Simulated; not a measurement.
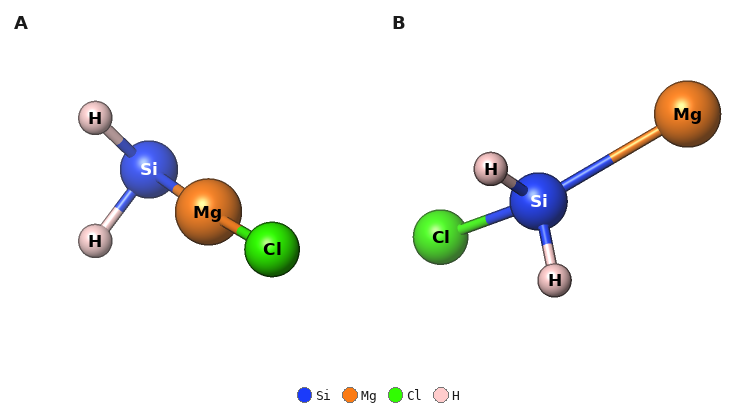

2 stationary structures of one formula. State: charge −1, singlet. Geometries: PBE-D4/def2-SVPD. Electronic energies: PBE-D4/def2-SVPD, without zero-point energy. No frequency run is at hand to confirm each as a minimum.

Which is lowest in energy, and by how much?

A is lowest; B lies 20.1 kcal/mol above it (Cs).

Run times: of two timed runs behind this (inputs of 5 atoms), the shorter needed 23 s of wall time and the longer 41 s, on 2 threads of AMD EPYC 7B13. The hosts were shared, so the times are rough. The program was a development build.
